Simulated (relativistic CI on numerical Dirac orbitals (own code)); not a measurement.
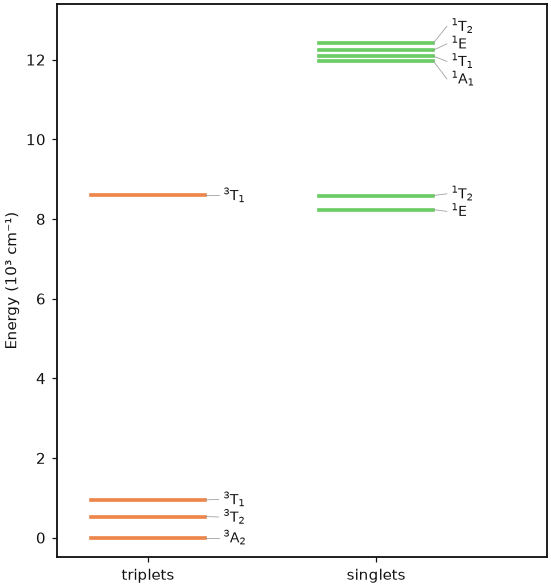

Terms of d⁸ with B = 530 and C = 2,600 cm⁻¹ in a field of Oh symmetry with 10Dq = 530 cm⁻¹. Parametric ligand-field model of a d shell (Racah B and C, crystal field, no spin-orbit coupling), computed by exact diagonalisation.

> Give the ground term and the d–d bands.

The ground term is ³A₂, with 2.0 electrons in the e pair. Lowest spin-allowed bands: ³T₂ at 530 cm⁻¹, ³T₁ at 948 cm⁻¹ and ³T₁ at 8,590 cm⁻¹. Lowest spin-forbidden terms: ¹E at 8,230 cm⁻¹ and ¹T₂ at 8,590 cm⁻¹.
